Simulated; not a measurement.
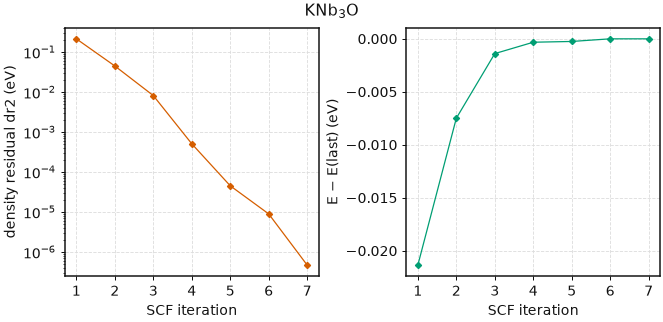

Figure. SCF iterations of a calculation: density residual dr2, Harris–Foulkes energy less its last value. The run: KNb3O (P1, 10 atoms in the cell), by DFT PBE, scalar-relativistic, plane waves, PAW; cutoff 420 eV, 8×8×6 k-mesh, Gaussian smearing of 0.1 eV. The starting density is a sum of atomic densities corrected by a trained network.

It was still iterating, at step 7, when the time limit ended it. The residual is still falling at the last step (down to 5 × 10⁻⁷). The residual starts near 0.2 and ends near 5 × 10⁻⁷ eV.

Time and hardware: the PBE cell relaxation behind this was stopped at its time limit after 2.1 min of wall time on one thread of Intel Xeon 6975P-C (Granite Rapids). Shared host; development build.
